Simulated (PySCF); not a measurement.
## Electronic structure of C$_{2}$H$_{4}$F$_{3}$OSi (SMILES [O][SiH2]CC(F)(F)F) (doublet) in real space

```csv
atom,x (Å),y (Å),z (Å)
O,2.3688,-0.2030,-1.2299
Si,1.5995,0.1178,0.0550
C,-0.2619,-0.2105,-0.6795
C,-1.2604,0.0349,0.3939
F,-2.5133,-0.1727,-0.0618
F,-1.1127,-0.7724,1.4516
F,-1.2393,1.2891,0.8615
H,1.6099,-0.8246,1.1784
H,1.4695,1.5033,0.5158
H,-0.2740,-1.2394,-1.0091
H,-0.3805,0.4801,-1.5020
```

Geometry: GFN2-xTB.

The calculation used UKS B3LYP, pcH-1 on C F H O Si, non-relativistic, mean-field spin-orbit, GIAO in PySCF 2.14.0, density-fitted response routines.

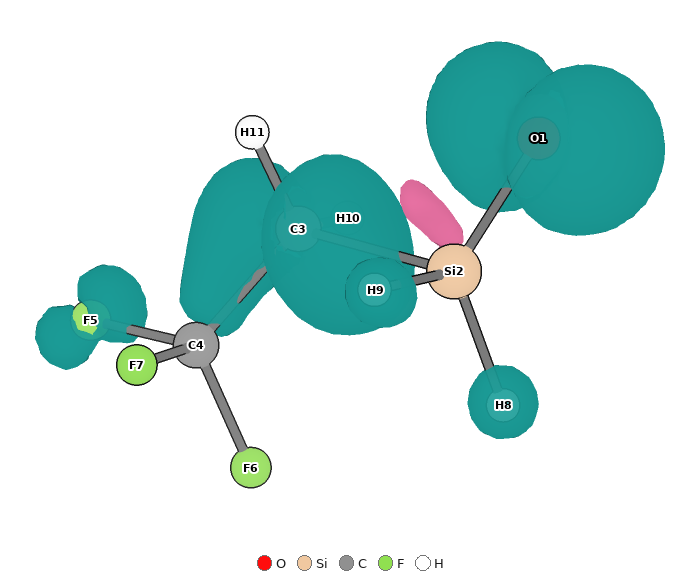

Figure 1. Isosurfaces of the spin density (α minus β) at +0.02 (teal) and −0.02 e/Å³ (pink), seen at a tilt.

**Which atoms carry the spin?**

The unpaired spin (1 electron) lies mostly on O1 (about 0.6) and C3 (about 0.2), in electrons by Hirshfeld's partition.

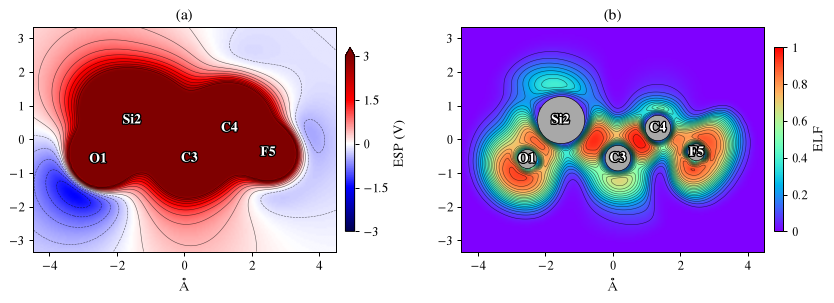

Figure 2. (a) electrostatic potential; (b) ELF on the plane of atoms O1, Si2 and C3. Grey discs cover the atomic cores in the ELF map.

**What do the fields say about this system?**

- Atoms in the plane: O, Si, C and F.
- C–F (1.35 Å): the ELF peaks at about 0.85 between the atoms (a polar covalent bond).
- C–C (1.49 Å): the ELF peaks at about 0.95 between the atoms, as expected for a shared electron pair.
- Si–O (1.53 Å): the ELF peaks at about 0.85 between the atoms: a polar covalent bond.
- C–Si (2.03 Å): the ELF peaks at about 0.95 between the atoms; a shared electron pair.
- The ELF also peaks beside O1 and F5, away from the bonds: non-bonding electrons, paired or unpaired.
- In this plane, outside the dense part of the molecule, the potential is most negative (−1.5 V) near O1.

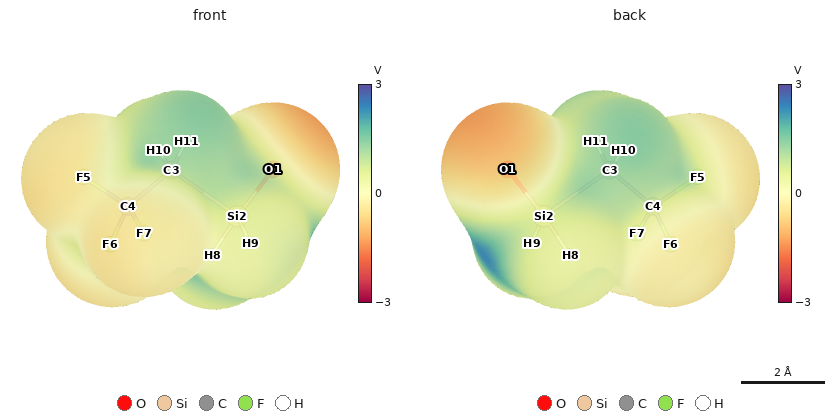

Figure 3. The electrostatic potential painted on the density surface at 0.002 e/bohr³, seen from the front and from behind; red is negative and blue positive.

**Where is the surface potential most negative and most positive?**

The most negative region (about −1.3 V, or −30 kcal/mol for a unit charge) lies over O1, the most positive (about +2.3 V, or +53 kcal/mol for a unit charge) over Si2. O1 is a likely acceptor of a hydrogen bond.

Run time: the PySCF run behind this (11 atoms in its input) took 48 s of wall time on one thread of Arm Neoverse V2, with a peak memory of 0.87 GiB. The host was shared, so the time is rough.
